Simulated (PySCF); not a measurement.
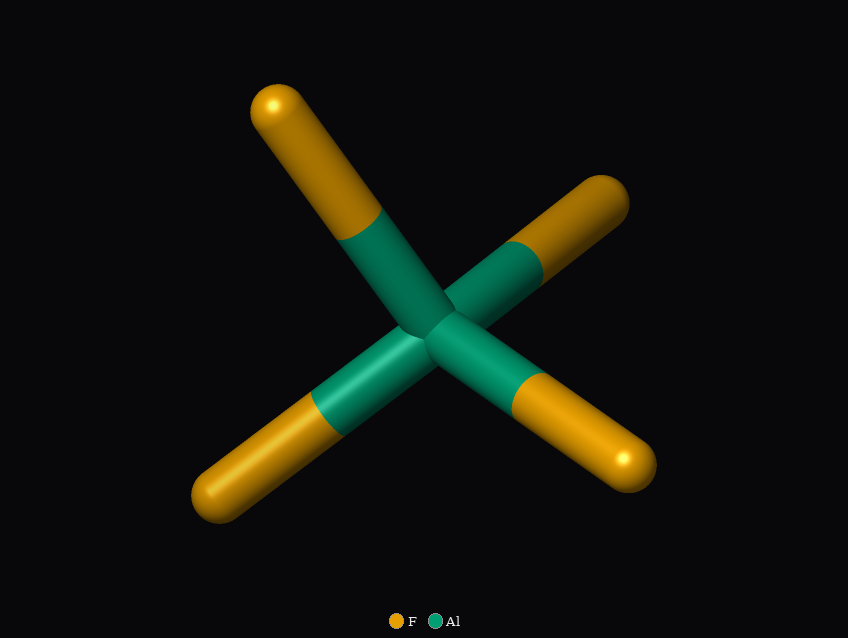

Charge −1, singlet. Geometry: a frame of a GFN2-xTB molecular-dynamics simulation, not a minimum. Level of theory: PBE0/pcSseg-1, gas phase (PySCF 2.14.0).

Predict the main results.

The species is AlF₄⁻ (`[F][Al-]([F])([F])[F]`).
- HOMO energy (Kohn–Sham orbital): −4.75 eV

Cost: the PBE0/pcSseg-1 NMR shielding run behind this (5 atoms in its input) took 2.9 s of wall time on one thread of Arm Neoverse V1, with a peak memory of 0.4 GiB. The host was shared with other jobs.
